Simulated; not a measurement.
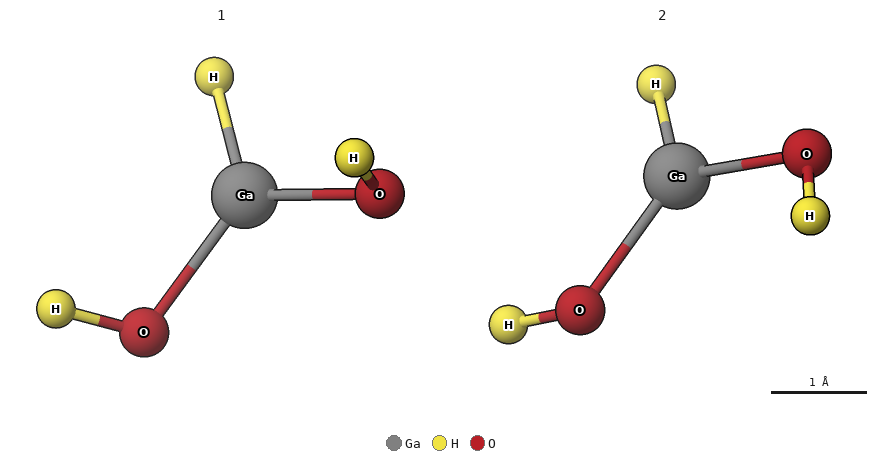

Two geometries of GaH$_{3}$O$_{2}$, drawn at one scale. One is the start of a relaxation, the other its converged end. A ball-and-stick model, seen from a free direction.

Method: RKS B3LYP-D4/def2-SVP. Set-up: no spin polarisation; force threshold 0.02 eV/Å; at most 40 steps.

**Which one is relaxed?**

Structure 2 is the relaxed one. The run prepares the start of a later molecular dynamics calculation, from a guessed geometry. Over 6 geometry steps the energy falls by 51.1 kJ/mol. The largest force component goes from 1.8 to 0.015 eV/Å. An H atom moves most after the best rigid fit: 0.64 Å. By element the largest moves are H 0.64 Å, O 0.60 Å, Ga 0.23 Å. Near-neighbour distances that change, for instance: H–O 1.010 → 0.967 Å, Ga–H 1.570 → 1.553 Å, Ga–O 1.790 → 1.783 Å. Among the angles between lasting bonds that change: O–Ga–O 120.0° → 112.9°, H–Ga–O 120.0° → 126.5°, Ga–O–H 109.5° → 115.0°. Among other motions, groups turn about Ga–O by about 90°, Ga–O by about 60°.

The B3LYP-D4/def2-SVP relaxation behind this (6 atoms in its input) needed 19 s (wall time) on one thread of Arm Neoverse V1, with a peak memory of 0.15 GiB. The host was shared, and the program was a development build.
